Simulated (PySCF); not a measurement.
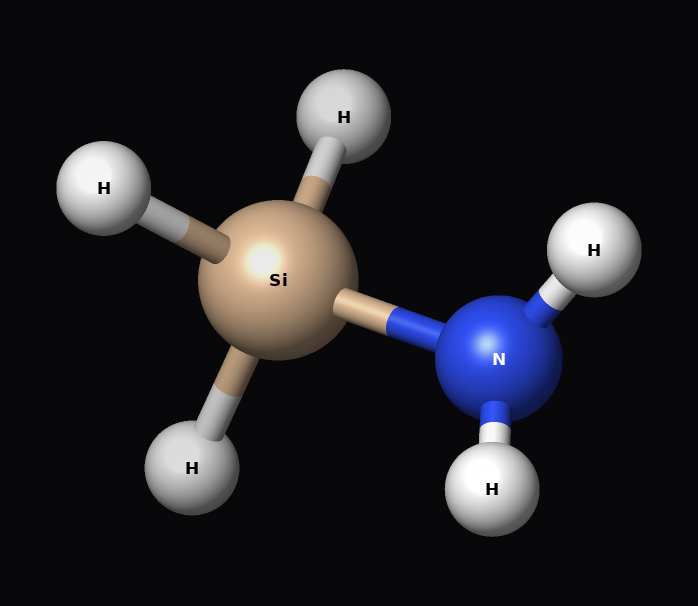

(Drawn from a calculation with PySCF.)

A ball-and-stick model of a molecule.

Q: Which formula does it have?

A: H5NSi, 7 atoms: 5 hydrogen, 1 nitrogen and 1 silicon.

Q: Count the bonded pairs by element.

A: 3 Si–H, 2 N–H, 1 N–Si. Sticks follow a distance rule.

Time and hardware: a run of the PBE0-D4/def2-TZVP relaxation behind this (7 atoms in its input) took 13 s of wall time on 4 threads of Arm Neoverse V2. The host was shared with other jobs, which can slow a run.
